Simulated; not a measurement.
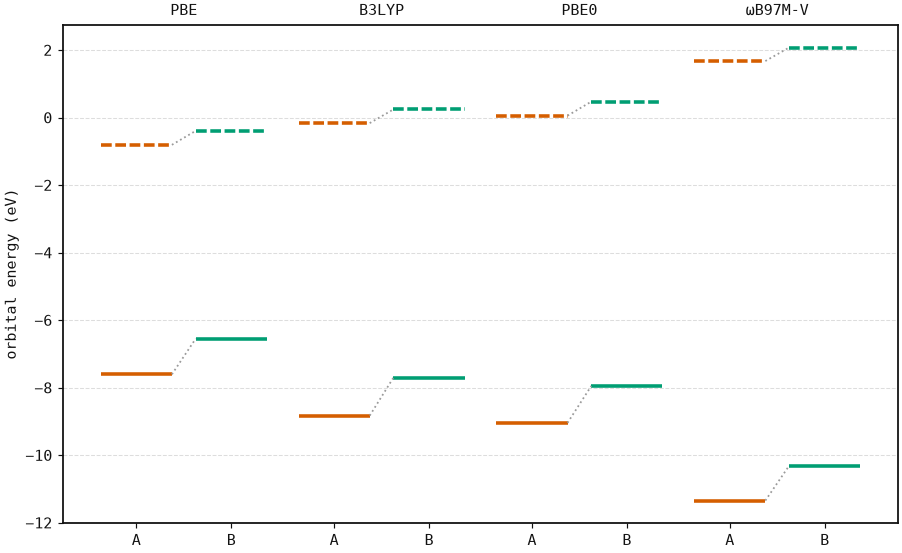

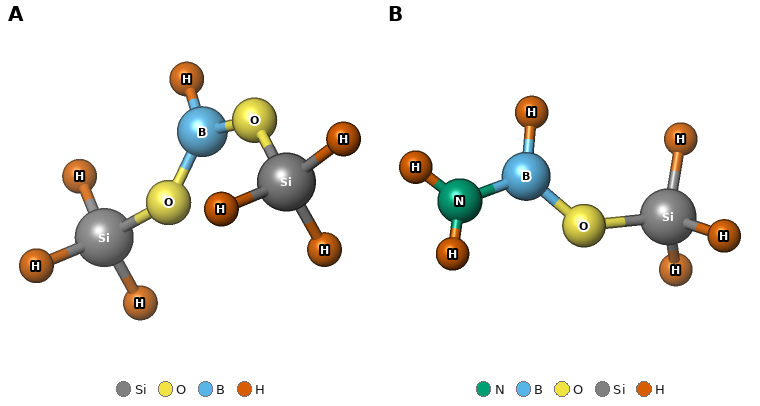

One change: A, BSi₂H₇O₂ (SMILES [SiH3]OBO[SiH3]), becomes B, BSiNH₆O (SMILES NBO[SiH3]). SiH₃O (bound through O) on B is replaced by NH₂. HOMO (solid) and LUMO (dashed) computed in def2-TZVPP at PBE0-D4/def2-TZVP geometries, both minima by their frequencies, gas phase. Empty levels above zero depend strongly on the basis.

What does the change do to HOMO and LUMO?

Answer. PBE: the HOMO rises by 1.05 eV, the LUMO rises by 0.41 eV, and the separation goes from 6.80 to 6.16 eV. B3LYP: the HOMO rises by 1.13 eV, the LUMO rises by 0.41 eV, and the separation goes from 8.66 to 7.94 eV. PBE0: the HOMO rises by 1.09 eV, the LUMO rises by 0.42 eV, and the separation goes from 9.10 to 8.42 eV. ωB97M-V: the HOMO rises by 1.03 eV, the LUMO rises by 0.40 eV, and the separation goes from 13.02 to 12.39 eV.

Do the functionals agree on the effect?

Answer. They agree on the direction for both levels; the HOMO shift lies between 1.03 and 1.13 eV and the LUMO shift between 0.40 and 0.42 eV, while the separations themselves differ by up to 6.2 eV between functionals.

Caveats: one conformer of each flexible molecule.
